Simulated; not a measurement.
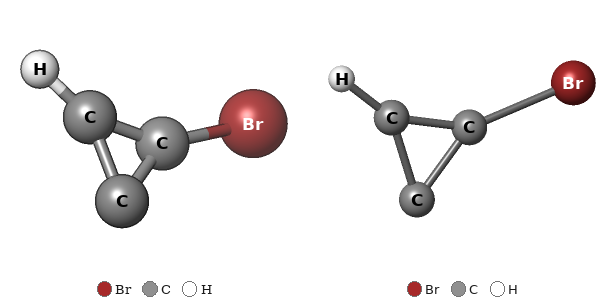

The same structure drawn twice, from different directions.

Description:

The molecule is C₃HBr. The point group is Cs. All atoms lie on one plane.

The parts below concern this one geometry. Atoms keep their numbers from picture to picture. Computed geometry: PBE0-D4/def2-TZVP optimisation. No frequency run is at hand to confirm it as a minimum.

**Geometry**

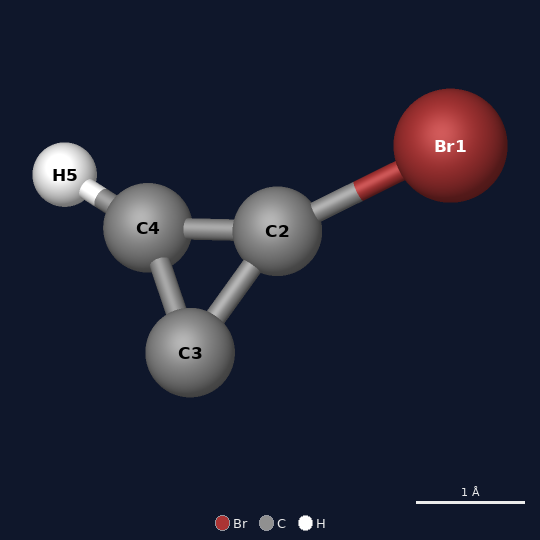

Atoms carry their numbers in the input. No frequency run is at hand to confirm it as a minimum.

Which bond is the longest?

Answer. Br1–C2, 1.829 Å.

What is the dihedral angle Br1–C2–C4–C3?

Answer. 180° in size, that is anti.

**Dipole moment**

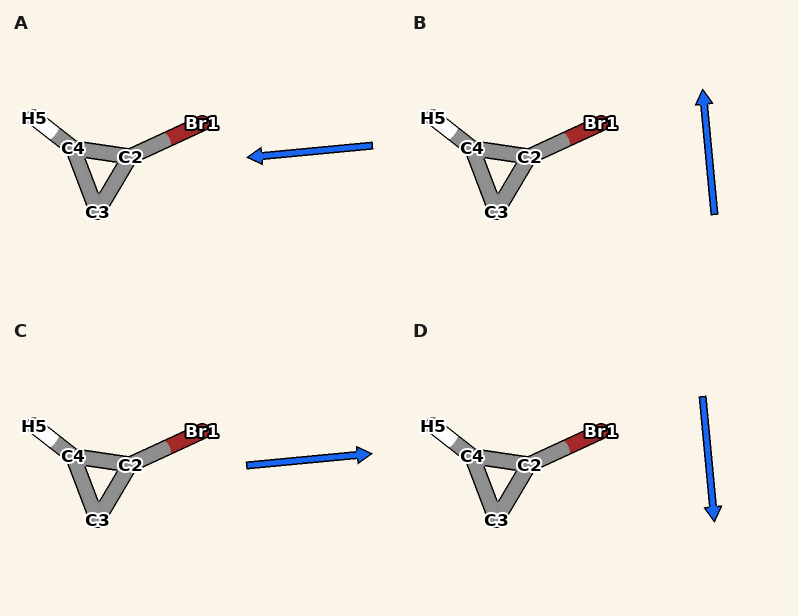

The same molecule four times, each with an arrow. No frequency run is at hand to confirm it as a minimum. Properties computed with RKS PBE0-D4/def2-TZVP.

Which arrow points along the dipole moment, from the negative to the positive end?

Answer. B. The dipole moment is 3.12 D; it points from the side of C3 to the side of H5 (the outermost atoms at the two ends).

**Electronic properties**

No frequency run is at hand to confirm it as a minimum. Level of theory: RKS PBE0-D4/def2-TZVPP.

Estimate the HOMO energy (Kohn–Sham orbital).

Answer. −6.99 eV.

Give the HOMO–LUMO gap at this level.

Answer. 5.81 eV.

**Charges**

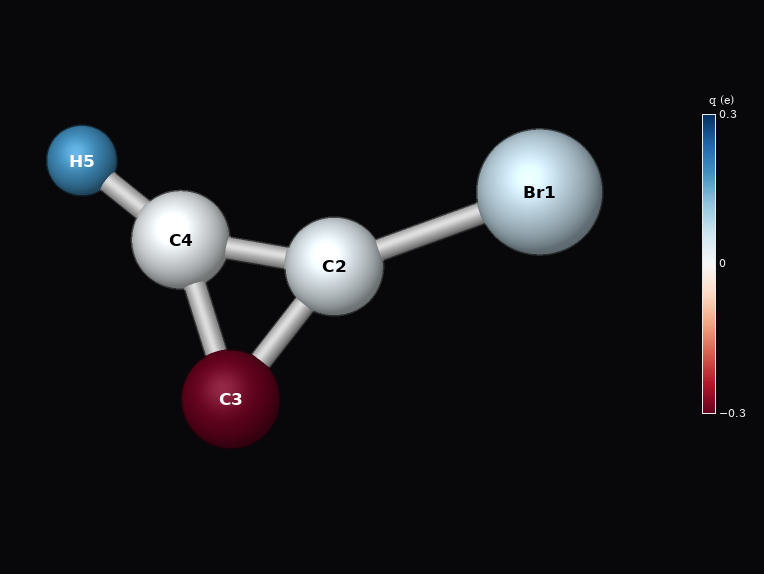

Atoms are coloured by their Mulliken charges. No frequency run is at hand to confirm it as a minimum. Level of theory: RKS PBE0-D4/def2-TZVP.

List the Mulliken charges.

```csv
atom,value (e)
Br1,0.07
C2,0.03
C3,−0.30
C4,0.02
H5,0.18
```

Mulliken values depend strongly on the basis set and can even reverse the polarity of a bond.

Wall times with 5 atoms in the input: PBE0-D4/def2-TZVPP, 2.5 s; PBE0-D4/def2-TZVP relaxation, 23 s. They ran on 2 threads of Intel Xeon Platinum 8259CL. Launch command: `dft run in.yaml --threads 2 --pin off --events-out ev --progress --plain --max-ram 4352MiB`. Each time covers all that its run computed. The hosts were shared, so the times are rough. The program was a development build.
